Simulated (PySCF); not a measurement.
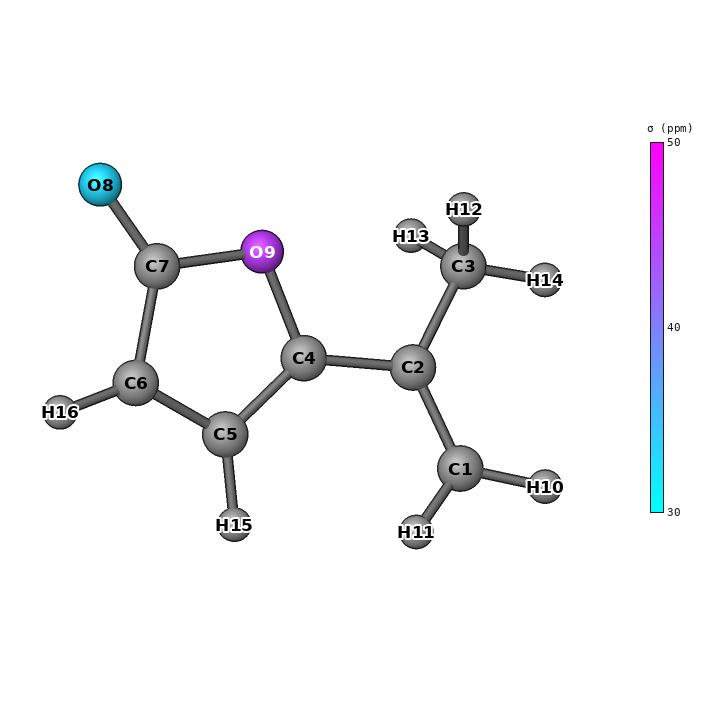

Atoms are coloured by their isotropic NMR shieldings (O only, the others grey). The species has charge −1 and is a spin singlet. Geometry: a frame of a GFN2-xTB molecular-dynamics simulation, not a minimum. Level of theory: GIAO PBE0/pcSseg-1 NMR shielding, non-relativistic, gas phase (PySCF 2.14.0).

List the isotropic NMR shieldings of the O atoms.

```csv
atom,σ (ppm)
O8,32.9
O9,45.1
```

The PBE0/pcSseg-1 NMR shielding run behind this (16 atoms in its input) took 81 s of wall time on one thread (processor not recorded).
